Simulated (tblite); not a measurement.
## C7H13FSSi: frequency calculation

C7H13FSSi, computed with GFN2-xTB harmonic vibrations, gas phase (tblite 0.8.0).

It belongs to a series of runs on one base structure; here: H on Si replaced by propynyl.

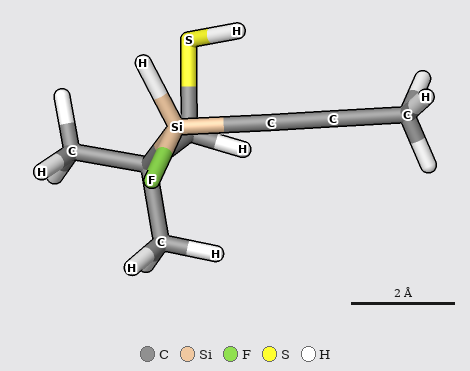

The structure as given in the input (stick view, seen at a tilt). Bond lengths as drawn: C–C 1.21 to 1.53 Å, C–H 1.09 Å, C–S 1.83 Å, C–Si 1.84 to 1.92 Å, F–Si 1.62 Å, H–S 1.33 Å and H–Si 1.45 Å.

**Input file**
```
{"job": {"kind": "ir", "xc": "GFN2-xTB", "basis": "xTB"}, "charge": 0, "multiplicity": 1}
C      3.917955     0.918889    -0.652130
C      2.719035     0.499141     0.032989
C      1.722829     0.141319     0.610774
Si     0.149650    -0.347513     1.435366
F      0.318585    -1.848245     2.015722
C     -1.237028    -0.428226     0.111670
C     -1.076762    -1.692686    -0.739887
C     -2.608852    -0.446644     0.787504
C     -1.160811     0.769821    -0.833606
S     -1.135036     2.389309     0.013599
H      3.788430     1.928270    -1.042464
H      4.762905     0.911088     0.035676
H      4.129645     0.243152    -1.480438
H     -0.168820     0.455099     2.604124
H     -1.855203    -1.742835    -1.501508
H     -0.108370    -1.706047    -1.238001
H     -1.151325    -2.579892    -0.115670
H     -2.680664    -1.272362     1.492168
H     -2.783275     0.483455     1.325397
H     -3.398122    -0.562554     0.044312
H     -2.041464     0.807597    -1.477431
H     -0.269264     0.724128    -1.458269
H      0.161209     2.382720     0.313118
```

The first line tells a small driver script what to run in tblite; the rest is the geometry in Å.

Run on 1 CPU thread, shared host.

Command:
```bash
OMP_NUM_THREADS=1 python <driver script> task.json out
```

**Log**
```
mode    cm-1     km/mol
  1     -29.0      0.00
  2      28.7      1.07
  3      49.6      0.65
  4      74.5      4.63
  5     100.9      2.84
  6     134.5      1.64
  7     161.5      6.73
  8     189.0      9.49
  9     221.6     19.90
 10     231.6      5.83
 11     252.2      0.20
 12     262.2     13.38
 13     281.0     18.15
 14     297.7      6.44
 15     321.7      2.12
 16     327.3      3.24
 17     335.5      2.55
 18     385.6     22.34
 19     444.0     11.25
 20     543.2     31.23
 21     593.0     11.68
 22     661.5    266.87
 23     677.8    125.34
 24     741.9     11.27
 25     783.8      6.97
 26     799.5    255.11
 27     899.3     34.87
 28     948.7      3.22
 29     972.2      1.06
 30     984.0      9.95
 31    1012.6      5.80
 32    1014.1      6.87
 33    1026.5      2.44
 34    1113.5      6.44
 35    1115.8      0.67
 36    1170.9      6.13
 37    1211.5      1.42
 38    1249.4      4.84
 39    1267.6      9.80
 40    1382.7      5.17
 41    1411.9      4.62
 42    1426.2      3.73
 43    1443.4      7.15
 44    1445.2      8.41
 45    1448.9      0.40
 46    1496.1      1.01
 47    1502.1      2.09
 48    1508.3      4.76
 49    1511.4      2.87
 50    2322.3    283.51
 51    2342.4    232.38
 52    2435.4    117.64
 53    2974.8     14.91
 54    2986.9     14.68
 55    2995.7      1.78
 56    3000.2    101.37
 57    3004.8     15.30
 58    3007.3     12.78
 59    3013.5     16.74
 60    3016.3     32.51
 61    3024.3     31.19
 62    3030.7     23.81
 63    3038.7     30.54
```

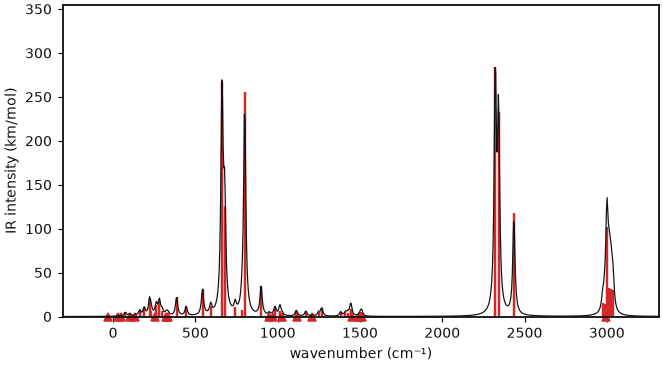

Harmonic infrared spectrum, unscaled: sticks (degenerate modes added up, dark ones marked on the axis) with a Lorentzian envelope of 16 cm⁻¹ full width, scaled to the tallest stick; imaginary modes are drawn at negative wavenumbers. 63 modes from 29i to 3039 cm⁻¹, 1 imaginary beyond 8i (29i cm⁻¹): not a clean minimum; so soft a mode can be a shallow saddle, an incomplete relaxation or noise of the force constants. The strongest line is at 2322 cm⁻¹ (284 km/mol).

**Results in brief**

```tsv
quantity	value
outcome	converged
total energy	−852.4407 eV
zero-point energy	111.0140 kcal/mol
wall time	2.4 s
peak memory	0.18 GiB
```

Hardware used: one thread of Arm Neoverse N1. The machine was shared with other jobs.
